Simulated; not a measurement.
## Run report: C$_{3}$H$_{5}$Cl$_{3}$, frequency calculation

C$_{3}$H$_{5}$Cl$_{3}$ (1,2,3-trichloropropane), computed with HF/6-31G*, RHF.

The geometry was optimised with HF/6-31G*. Figures and captions count atoms from 1; the log counts them from 0 in places.

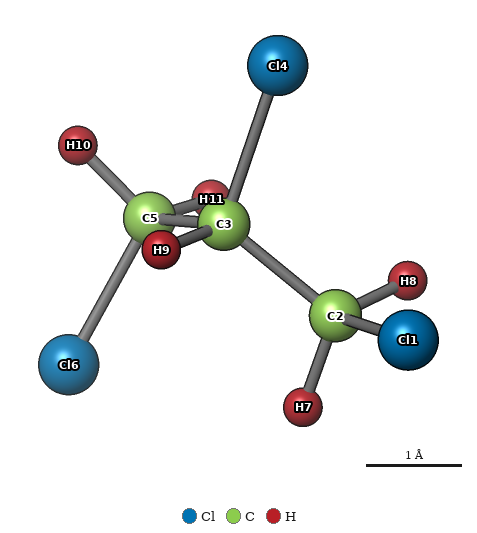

Fig. 1: The input geometry (ball-and-stick view, seen at a tilt; atoms are numbered from 1 in the order of the input). Bond lengths as drawn: C–C 1.52 to 1.53 Å, C–Cl 1.78 to 1.80 Å and C–H 1.08 Å.

**Input file**
```yaml
crystal:
  periodic: [false, false, false]
  atoms:
    - {symbol: Cl, position_ang: [-2.720404, -0.661710, -0.034985]}
    - {symbol: C, position_ang: [-1.161050, 0.083053, -0.474847]}
    - {symbol: C, position_ang: [-0.007221, -0.447572, 0.362089]}
    - {symbol: Cl, position_ang: [0.341368, -2.161389, -0.053314]}
    - {symbol: C, position_ang: [1.285630, 0.329570, 0.131396]}
    - {symbol: Cl, position_ang: [1.162919, 2.004154, 0.757530]}
    - {symbol: H, position_ang: [-1.268014, 1.142931, -0.311302]}
    - {symbol: H, position_ang: [-0.995262, -0.105916, -1.523855]}
    - {symbol: H, position_ang: [-0.264550, -0.436454, 1.408747]}
    - {symbol: H, position_ang: [2.100151, -0.138892, 0.656785]}
    - {symbol: H, position_ang: [1.526432, 0.392244, -0.918224]}
basis:
  gaussian:
    orbitals: "6-31G*"
phonons:
  temperatures: {t_min: 298.15, t_max: 298.15, t_step: 1}
hamiltonian:
  xc: hf
```

Hardware: 1 thread of Arm Neoverse V2, 24 GiB of memory available, shared host.

Command:
```bash
dft run in.yaml --threads 1 --pin off --max-ram 3480MiB --events-out events.jsonl --progress --plain --runs-dir runs
```

**Output**
```
Functional definition: HF
  name "HF"
  exchange = exact_x
  correlation = 0
1237 factors; integrals over basis functions are off by at most 3.6e-4 eV
mean field evaluation 1: about -40677.9002 eV, gradient 2.4e1 eV
mean field evaluation 2: about -40678.0234 eV, gradient 2.4e1 eV
mean field evaluation 4: about -40679.9656 eV, gradient 3.7e0 eV
mean field evaluation 8: about -40680.0130 eV, gradient 1.5e-1 eV
mean field -40680.01317149 eV, -1494.9629101491 hartree, gradient 1.2e-5 eV, S^2 0.000000; 0 other end points of the search recorded, 0 dependent functions left out
the calculation of the forces begins
reference -40680.01317149 eV, -1494.9629101491 hartree; 37, 37 occupied and 75, 75 virtual orbitals, 1237 factors
these checks for a lower state are left out or cut short: stability, starts, cluster_reference, orbital_swaps, neighbouring_geometries, increment
1237 factors; integrals over basis functions are off by at most 3.6e-4 eV
mean field evaluation 16: about -40680.0131 eV, gradient 2.3e-4 eV
mean field -40680.01311070 eV, -1494.9629079148 hartree, gradient 2.5e-6 eV, S^2 0.000000; 0 other end points of the search recorded, 0 dependent functions left out
[... from here on the field's lines of each further geometry are left out, up to the last ...]
the calculation of the forces begins
reference -40680.01305763 eV, -1494.9629059648 hartree; 37, 37 occupied and 75, 75 virtual orbitals, 1237 factors
these checks for a lower state are left out or cut short: stability, starts, cluster_reference, orbital_swaps, neighbouring_geometries, increment
1237 factors; integrals over basis functions are off by at most 3.6e-4 eV
mean field -40680.01305850 eV, -1494.9629059968 hartree, gradient 1.6e-6 eV, S^2 0.000000; 0 other end points of the search recorded, 0 dependent functions left out
the calculation of the forces begins
reference -40680.01305850 eV, -1494.9629059968 hartree; 37, 37 occupied and 75, 75 virtual orbitals, 1237 factors
Total energy: -40680.01317149 eV, -1494.9629101491 hartree
Atom 0 at    -2.720404    -0.661710    -0.034985 Å, force     0.000154     0.000124    -0.000009 eV/Å
Atom 1 at    -1.161050     0.083053    -0.474847 Å, force    -0.000458     0.000055    -0.000016 eV/Å
Atom 2 at    -0.007221    -0.447572     0.362089 Å, force     0.000280    -0.000189    -0.000018 eV/Å
Atom 3 at     0.341368    -2.161389    -0.053314 Å, force    -0.000085     0.000264    -0.000034 eV/Å
Atom 4 at     1.285630     0.329570     0.131396 Å, force     0.000270     0.000062     0.000022 eV/Å
Atom 5 at     1.162919     2.004154     0.757530 Å, force    -0.000092    -0.000178    -0.000082 eV/Å
Atom 6 at    -1.268014     1.142931    -0.311302 Å, force    -0.000165    -0.000099    -0.000105 eV/Å
Atom 7 at    -0.995262    -0.105916    -1.523855 Å, force    -0.000138    -0.000073     0.000008 eV/Å
Atom 8 at    -0.264550    -0.436454     1.408747 Å, force     0.000084     0.000044     0.000015 eV/Å
Atom 9 at     2.100151    -0.138892     0.656785 Å, force    -0.000002    -0.000121     0.000187 eV/Å
Atom 10 at     1.526432     0.392244    -0.918224 Å, force     0.000152     0.000111     0.000031 eV/Å
Dipole moment:     0.317685     0.174339    -0.147835 e Å
Vibrations: 87.25 120.90 191.08 218.40 316.10 409.12 445.48 732.90 813.81 825.99 957.30 1036.39 1138.60 1184.88 1290.11 1330.60 1412.08 1445.72 1478.84 1530.18 1626.89 1633.67 3297.98 3303.55 3333.65 3366.36 3376.35 cm⁻¹, zero-point energy 2.287768 eV
```

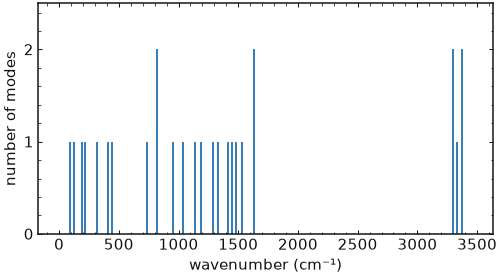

Fig. 2: Harmonic vibrational wavenumbers from the force constants; neighbouring modes closer than 15 cm⁻¹ are counted in one stick. 27 modes from 87 to 3376 cm⁻¹, none imaginary.

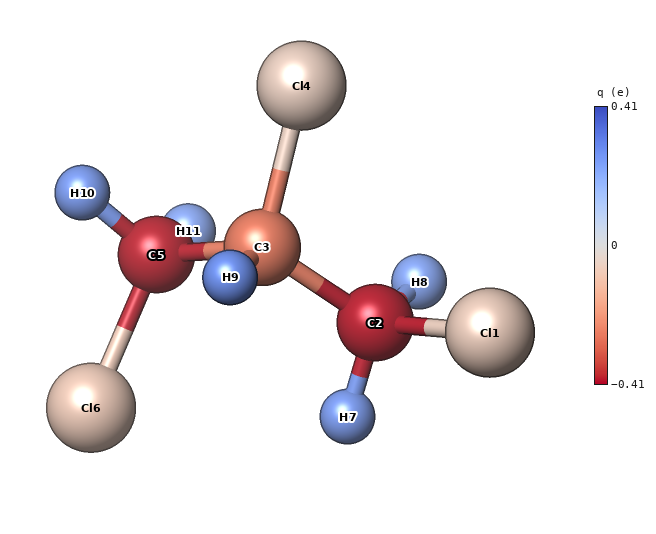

Fig. 3: Mulliken charges, as the colour of each atom (ball-and-stick view, seen at a tilt; atoms are numbered from 1 in the order of the input). By element: Cl −0.08 to −0.06, C −0.39 to −0.26 and H +0.23 to +0.26 e.

**Key numbers**

| quantity | value |
| --- | --- |
| outcome | converged |
| total energy | −1494.962910 hartree |
| basis functions | 112 |
| largest force | 0.000 eV/Å |
| zero-point energy | 0.084074 hartree |
| dipole moment | 1.88 D |
| wavenumbers, lowest and highest | 87 and 3376 cm⁻¹ |
| wall time | 2.9 min |
| peak memory | 0.27 GiB |
